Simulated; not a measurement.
SiHCl2OF (SMILES O[Si](F)(Cl)Cl): methods side by side

SiHCl2OF has 6 atoms, charge 0, and is taken as a singlet. SMILES: `O[Si](F)(Cl)Cl`. The shape was relaxed beforehand at r2SCAN/def2-SVP. This is one conformer, not always the lowest.

```xyz
6

O    -0.5224    0.4639    1.1326
Si    0.2160    0.0155   -0.2509
F     1.6032   -0.7400    0.0508
Cl   -0.9298   -1.2819   -1.3368
Cl    0.6219    1.6982   -1.3074
H    -0.9467   -0.2199    1.6656
```

Each level gives the adiabatic ionisation energy (to the doublet cation, shapes relaxed at r2SCAN/def2-SVP, no zero-point term) (eV). The values are calculated.

```tsv
level	kind	program	value (eV)	less CCSD(T)/def2-SVP	CPU time (all runs)
HF/def2-SVP	Hartree–Fock	unnamed code	11.20	-0.02	6.6 s
SVWN5/def2-SVP	LDA	unnamed code	10.96	-0.26	5 s
PBE/def2-SVP	GGA	unnamed code	10.86	-0.36	9 s
r2SCAN/def2-SVP	meta-GGA	unnamed code	11.20	-0.02	22 s
PBE0-D4/def2-SVP	global hybrid	unnamed code	11.30	+0.08	11 s
wB97M-V/def2-SVP	range-separated hybrid	unnamed code	11.43	+0.21	54 s
B2PLYP/def2-SVP	double hybrid	unnamed code	11.22	0.00	14 s
RPA@PBE/def2-SVP	RPA	unnamed code	10.88	-0.34	17 s
MP2/def2-SVP	perturbation theory	unnamed code	11.35	+0.13	7.1 s
CCSD(T)/def2-SVP	coupled cluster or CI	unnamed code	11.22	0.00	40 s
```

Differences are taken from CCSD(T)/def2-SVP for orientation; it has basis-set and higher-order errors of its own. The values span 10.86 to 11.43 eV. CPU times are rough (shared hosts): they show what a rung costs within a factor of a few.

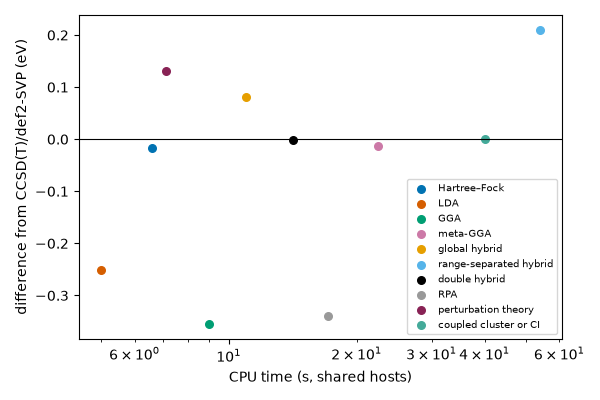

Difference from CCSD(T)/def2-SVP against processor time, one point a level.

Hardware used for the timed runs behind this: one thread of Arm Neoverse V1. The machines were shared, and the program was a development build.
